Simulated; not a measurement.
# Bond angles in amorphous In₂O₃

Amorphous In₂O₃ at 6.40 g/cm³. 75 atoms were held at 2600 K for 0.7 ps with the machine-learned potential MACE-MP-0b2 and cooled to 300 K within 2.7 ps, a quench that leaves the atoms little time to order. After that the atoms were relaxed with PBE in the fixed cell. The density is an input, not a result.

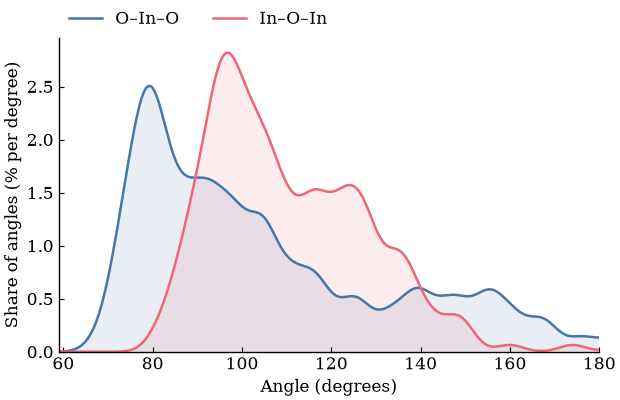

The O–In–O angles average 104.8° with a standard deviation of 27.7°; 14 of the 30 In atoms have five neighbours, 13 six and 3 four, counted to 2.7 Å. The In–O–In angles average 110.4° with a standard deviation of 17.2°. The curves are smoothed by 3°.

Unless a measurement is named, the values are calculated.

Cost of the run (relaxation of atoms, PBE, In2O3, 75 atoms, k-mesh 1×1×1, cutoff 420 eV): 81 s of wall time on 4 threads of AMD EPYC 9R45 (Zen 5), shared host.
